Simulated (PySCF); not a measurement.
Atomic calculation for Fm

System: Fm, configuration 1s2 2s2 2p6 3s2 3p6 3d10 4s2 4p6 4d10 4f14 5s2 5p6 5d10 5f11 6s2 6p6 7s2 8s1, multiplicity 5.
Method: unrestricted PBE0, cc-pVDZ-X2C, spin-free X2C-1e, Gaussian nucleus (PySCF).

## Input
```python
from pyscf import gto, scf, dft, mp, cc
import basis_set_exchange as bse
mol = gto.M(atom="Fm 0 0 0", charge=0, spin=4, symmetry="D2h",
            basis=gto.basis.parse(bse.get_basis("cc-pVDZ-X2C", elements=["Fm"], fmt="nwchem")),
            nucmod="G")
mf = dft.UKS(mol, xc="PBE0").sfx2c1e()
mf.irrep_nelec = {'Ag': (14, 13), 'B1g': (3, 3), 'B2g': (3, 3), 'B3g': (3, 3), 'Au': (2, 2), 'B1u': (9, 9), 'B2u': (9, 8), 'B3u': (9, 7)}
mf.kernel()
```

The script is an equivalent of what the driver set up; the driver started from orbitals of its own, so the log can be shorter than this script's would be, and it computed the properties (radii, ⟨L²⟩, response) afterwards. It held the occupations shell by shell, which the script's counts by irreducible representation don't always enforce.

Hardware: 1 CPU thread, shared host.

## Log (extracts)
```
damping factor = 0
level_shift factor = 0
DIIS = <class 'pyscf.scf.diis.CDIIS'>
diis_start_cycle = 1
diis_space = 10
diis_damp = 0
SCF conv_tol = 1e-09
SCF conv_tol_grad = None
number electrons alpha = 52  beta = 48
XC functionals = PBE0
    C. Adamo and V. Barone.,  J. Chem. Phys. 110, 6158 (1999)
    M. Ernzerhof and G. E. Scuseria.,  J. Chem. Phys. 110, 5029 (1999)
cycle= 1 E= -34728.0340834579  delta_E= -0.0131  |g|= 0.0904  |ddm|= 0.952
cycle= 2 E= -34728.033271415  delta_E= 0.000812  |g|= 0.115  |ddm|= 0.216
cycle= 3 E= -34728.0350042347  delta_E= -0.00173  |g|= 0.00647  |ddm|= 0.112
cycle= 4 E= -34728.0350102468  delta_E= -6.01e-06  |g|= 0.000141  |ddm|= 0.0092
cycle= 5 E= -34728.0350102502  delta_E= -3.41e-09  |g|= 2.26e-05  |ddm|= 0.00166
cycle= 6 E= -34728.0350102492  delta_E= 1.05e-09  |g|= 8.74e-06  |ddm|= 0.00113
cycle= 7 E= -34728.0350102491  delta_E= 1.24e-10  |g|= 2.13e-06  |ddm|= 0.000192
converged SCF energy = -34728.0350102491  <S^2> = 6.0013845  2S+1 = 5.0005538
```

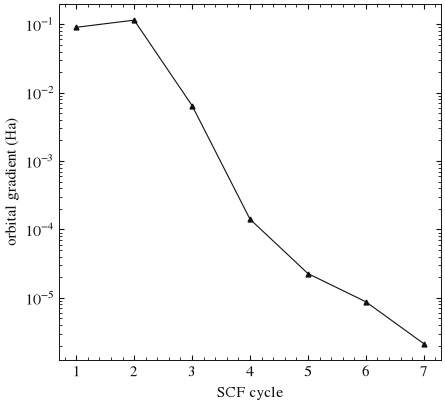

Fig. 1: Convergence: orbital gradient against the SCF cycle. The residual falls almost steadily, with no more than small rises or pauses. It goes from 0.090 to 2.1×10⁻⁶ in 7 steps.

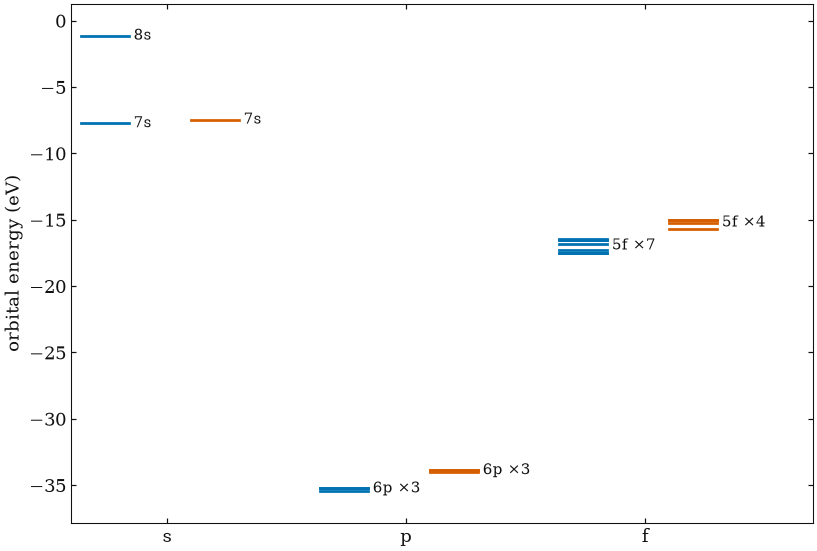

Fig. 2: Orbital energies of the mean field, from the top down to −35.4 eV, by angular momentum, α spin at the left of each column and β at the right; ×n counts the orbitals under one label. Empty levels that the record names by l alone aren't drawn. The highest filled orbital is 8s α at −1.15 eV, the lowest empty one f β at −8.82 eV.

## Key numbers

- outcome: converged
- total energy: −34728.0350 hartree
- ⟨S²⟩: 6.001
- ⟨L²⟩: 34.01
- SCF iterations: 7
- CPU time: 3.2 s (integrals apart)

## Notes

The driver held the occupations shell by shell, and empty d and p levels lie below the filled 8s. The script shown fixes the counts by irreducible representation only, so by itself it can fall to another configuration. This is not the ground configuration of the species. ⟨L²⟩ departs from that of the intended term, so the determinant mixes terms.
